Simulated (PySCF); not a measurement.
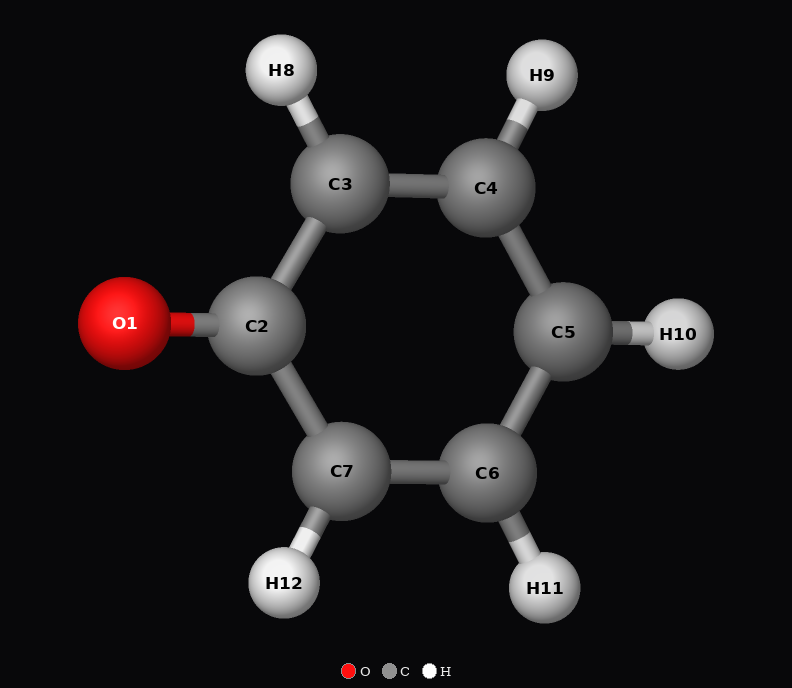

Numbered structure. The species has charge −1 and is a spin singlet. The geometry was computed by an optimisation with PBE0-D3(BJ)/def2-SVP. No frequency run is at hand to confirm it as a minimum.

Give the bond lengths.

```csv
bond,length (Å),order
O1–C2,1.253,single
C2–C3,1.451,aromatic
C2–C7,1.451,aromatic
C3–C4,1.386,aromatic
C3–H8,1.096,single
C4–C5,1.403,aromatic
C4–H9,1.099,single
C5–C6,1.403,aromatic
C5–H10,1.094,single
C6–C7,1.387,aromatic
C6–H11,1.099,single
C7–H12,1.096,single
```

Run time: the PBE0-D3(BJ)/def2-SVP geometry optimisation behind this (12 atoms in its input) needed 28 s of wall time on one thread (processor not recorded).
